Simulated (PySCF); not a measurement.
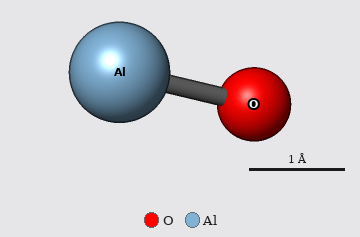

*The structure as given in the input (ball-and-stick view, seen at a tilt). Sticks mark near contacts.*

Bond lengths as drawn: Al–O 1.62 Å.

# Run report: AlO, EPR calculation

System: AlO, multiplicity 2, SMILES [O]=[Al].
Method: UKS PBE, pcH-2 on Al O, non-relativistic, mean-field spin-orbit, GIAO (PySCF 2.14.0).

The input
```
{"job": {"kind": "epr", "xc": "PBE", "basis": "pcH-2"}, "charge": 0, "multiplicity": 2}
O     -0.000000     0.000000    -0.024830
Al     0.000000    -0.000000     1.595050
```

The first line tells a small driver script what to run in PySCF; the rest is the geometry in Å.

Run on 2 threads of Intel Xeon @ 2.50GHz (Skylake/Cascade Lake), 189 GiB of memory available, shared host.

Log
```
UKS, coarse grid
  cycle   1  E = -317.04278029  |g| = 9.38e-01
  cycle   2  E = -309.61530783  |g| = 2.45e+00
  cycle   3  E = -317.31767157  |g| = 4.52e-01
  cycle   4  E = -317.39759681  |g| = 3.30e-01
  cycle   5  E = -317.44022112  |g| = 1.80e-01
  cycle   6  E = -317.45119970  |g| = 1.00e-01
  cycle   7  E = -317.45611880  |g| = 1.07e-02
  cycle   8  E = -317.45616952  |g| = 1.34e-03
  cycle   9  E = -317.45617033  |g| = 1.01e-03
  cycle  10  E = -317.45617045  |g| = 5.97e-04
UKS, final grid
  cycle   1  E = -317.45618413  |g| = 3.28e-03
  cycle   2  E = -317.45604224  |g| = 1.81e-02
  cycle   3  E = -317.45618898  |g| = 6.73e-05
  cycle   4  E = -317.45618898  |g| = 2.91e-06
internal stability: stable
E = -317.45618898 Eh   <S^2> = 0.7541 (exact 0.7500)
g shifts (ppm)      1          2          3
  rmc          -180       -180       -180
  gc             52         52          3
  oz_so       -2156      -2156          0
  total       -2284      -2284       -177
hyperfine (MHz)  atom isotope    a_iso     a_fc   dipolar eigenvalues
    0   17O      11.93      12.48   -124.71     62.35     62.35
    1  27Al     590.92     592.42    -57.83    -57.83    115.67
```

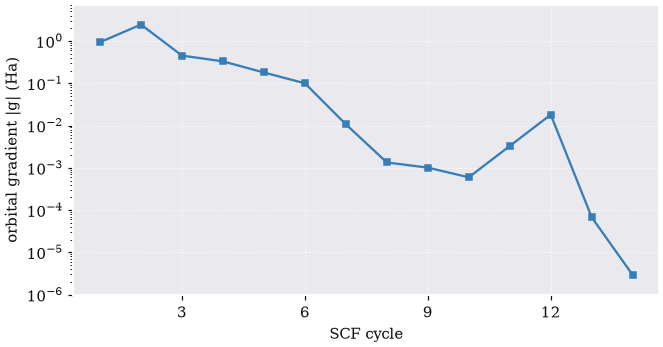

*Convergence of the self-consistent field: orbital gradient |g| against the SCF cycle.*

All cycles printed in the log are drawn one after another.

Summary

```tsv
quantity	value
outcome	converged
total energy	−317.456189 hartree
⟨S²⟩	0.754
isotropic g	2.0007
wall time	26 s (CPU time 27 s)
peak memory	0.35 GiB
```
